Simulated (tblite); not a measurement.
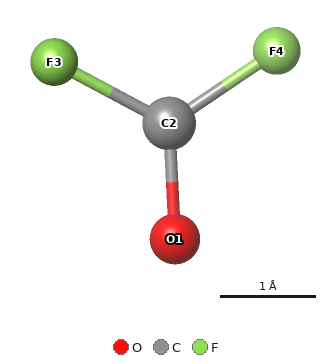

*The structure as given in the input (ball-and-stick view, seen at a tilt; atoms are numbered from 1 in the order of the input).*

Bond lengths as drawn: C–F 1.37 to 1.38 Å and C–O 1.22 Å.

**Run report: CF₂O, geometry relaxation**

- system: CF₂O (carbonyl fluoride)
- method: GFN2-xTB geometry optimisation, gas phase (tblite 0.8.0)

**Output**
```
step      E/eV     max force
  0    -425.88724    4.824
  1    -425.97689    7.774
  2    -426.27892    1.157
  3    -426.32780    1.041
  4    -426.37436    0.450
  5    -426.37920    0.207
  6    -426.37959    0.022
  7    -426.37959    0.003
```

**Trajectory as extended XYZ (Å, eV, eV/Å), 8 frames, from step=0 to step=7**
```
4
Properties=species:S:1:pos:R:3:forces:R:3 step=0 energy=-425.88724
O    -0.3219    1.1257    0.8051    1.2770  -4.2730  -1.8400
C    -0.0107    0.0445    0.3332   -0.9160   3.4210   1.5840
F     1.1102   -0.6290    0.7783   -2.3930   0.6000  -1.5130
F    -0.7673   -0.5365   -0.6499    2.0330   0.2530   1.7690
4
Properties=species:S:1:pos:R:3:forces:R:3 step=1 energy=-425.97689
O    -0.3037    1.0647    0.7788   -1.9400   6.8920   3.0280
C    -0.0238    0.0934    0.3559    2.0100  -6.8980  -2.9610
F     1.0760   -0.6204    0.7567   -1.5310   0.1250  -1.1390
F    -0.7383   -0.5329   -0.6246    1.4610  -0.1200   1.0720
4
Properties=species:S:1:pos:R:3:forces:R:3 step=2 energy=-426.27892
O    -0.3118    1.0946    0.7921    0.0950  -0.2210  -0.0780
C    -0.0137    0.0598    0.3419   -0.2630   0.9600   0.4440
F     1.0554   -0.6170    0.7425   -0.7700  -0.2950  -0.8110
F    -0.7197   -0.5326   -0.6098    0.9380  -0.4440   0.4450
4
Properties=species:S:1:pos:R:3:forces:R:3 step=3 energy=-426.32780
O    -0.3121    1.0976    0.7938   -0.0090   0.0950   0.0530
C    -0.0150    0.0658    0.3452   -0.2930   0.9210   0.3860
F     1.0367   -0.6199    0.7256   -0.1970  -0.4860  -0.4800
F    -0.6994   -0.5388   -0.5979    0.4990  -0.5310   0.0410
4
Properties=species:S:1:pos:R:3:forces:R:3 step=4 energy=-426.37436
O    -0.3152    1.1126    0.8010   -0.1180   0.3990   0.1720
C    -0.0216    0.0870    0.3545   -0.0790   0.1580   0.0390
F     1.0124   -0.6357    0.6957    0.2720  -0.3050   0.0150
F    -0.6653   -0.5591   -0.5845   -0.0750  -0.2520  -0.2250
4
Properties=species:S:1:pos:R:3:forces:R:3 step=5 energy=-426.37920
O    -0.3170    1.1190    0.8038   -0.0580   0.1830   0.0770
C    -0.0238    0.0929    0.3567    0.0150  -0.0640  -0.0350
F     1.0130   -0.6419    0.6920    0.0820  -0.0700   0.0200
F    -0.6619   -0.5652   -0.5858   -0.0380  -0.0490  -0.0620
4
Properties=species:S:1:pos:R:3:forces:R:3 step=6 energy=-426.37959
O    -0.3176    1.1209    0.8046   -0.0100   0.0190   0.0060
C    -0.0240    0.0935    0.3569    0.0080  -0.0170  -0.0070
F     1.0143   -0.6434    0.6921    0.0020  -0.0040  -0.0010
F    -0.6624   -0.5663   -0.5869    0.0000   0.0020   0.0020
4
Properties=species:S:1:pos:R:3:forces:R:3 step=7 energy=-426.37959
O    -0.3177    1.1211    0.8046   -0.0030   0.0010  -0.0010
C    -0.0240    0.0934    0.3569    0.0030  -0.0010   0.0000
F     1.0143   -0.6435    0.6921    0.0000  -0.0020   0.0000
F    -0.6624   -0.5663   -0.5869    0.0000   0.0020   0.0020
```

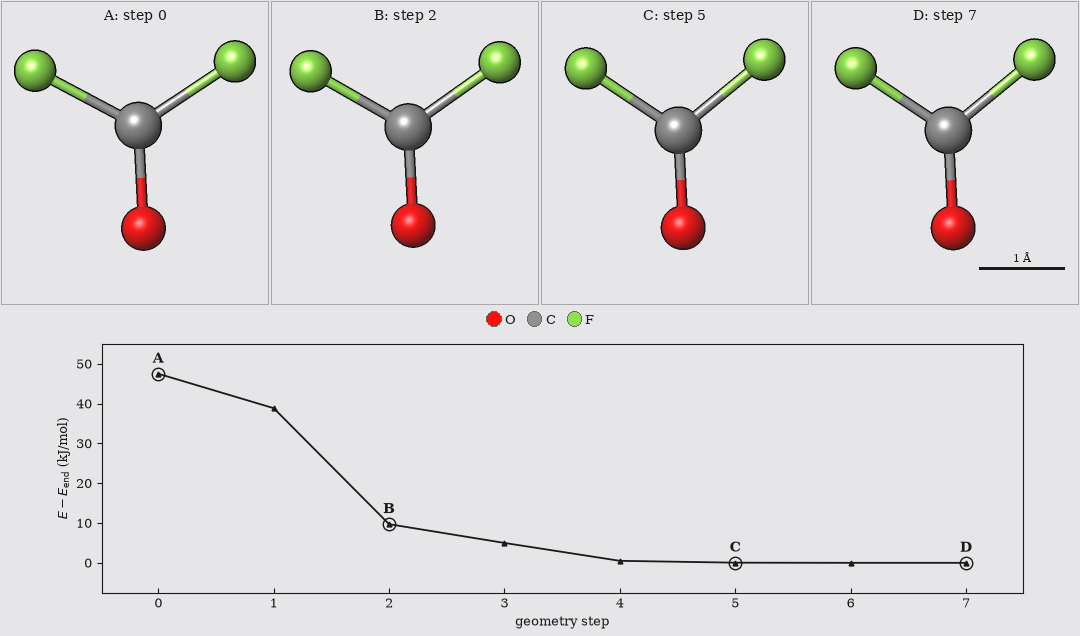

*Frames of the relaxation (ball-and-stick view, seen on its broad side) above the curves, on which the letters mark them (steps are counted from 0).*

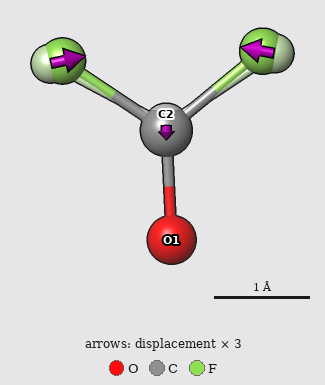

*Start (faint) and end (solid) with the displacements as pink arrows, magnified 3 times (ball-and-stick view, seen on its broad side). The two geometries are laid on each other by the best rigid fit.*

The largest moves after the best rigid fit, 0.13 Å, are those of F3 and F4. Largest moves by element: F 0.13 Å, C 0.06 Å, O 0.01 Å. Distances before and after: C2–F3 1.381 → 1.317 Å, O1–C2 1.220 → 1.159 Å, C2–F4 1.370 → 1.317 Å. Among the angles that change: F3–C2–F4 118.2° → 106.5°, O1–C2–F3 121.0° → 126.7°. Over 7 geometry steps the energy falls by 47.5 kJ/mol. The largest force component goes from 4.3 to 0.003 eV/Å. (Atoms are counted from 1 in the order of the input.)

This output came from the following input.

**Input file**
```
{"job": {"kind": "relax", "xc": "GFN2-xTB", "basis": "xTB"}, "charge": 0, "multiplicity": 1}
O     -0.321900     1.125700     0.805100
C     -0.010700     0.044500     0.333200
F      1.110200    -0.629000     0.778300
F     -0.767300    -0.536500    -0.649900
```

The first line tells a small driver script what to run in tblite; the rest is the geometry in Å.

Command:
```bash
OMP_NUM_THREADS=1 python <driver script> task.json out
```

**Key numbers**

```csv
quantity,value
outcome,converged
total energy,−426.3796 eV
hardware,"1 CPU thread, shared host"
peak memory,0.18 GiB
```

The GFN2-xTB geometry optimisation behind this (4 atoms in its input) needed 0.01 s of wall time on one thread of Intel Xeon Platinum 8252C. The machine was shared with other jobs.
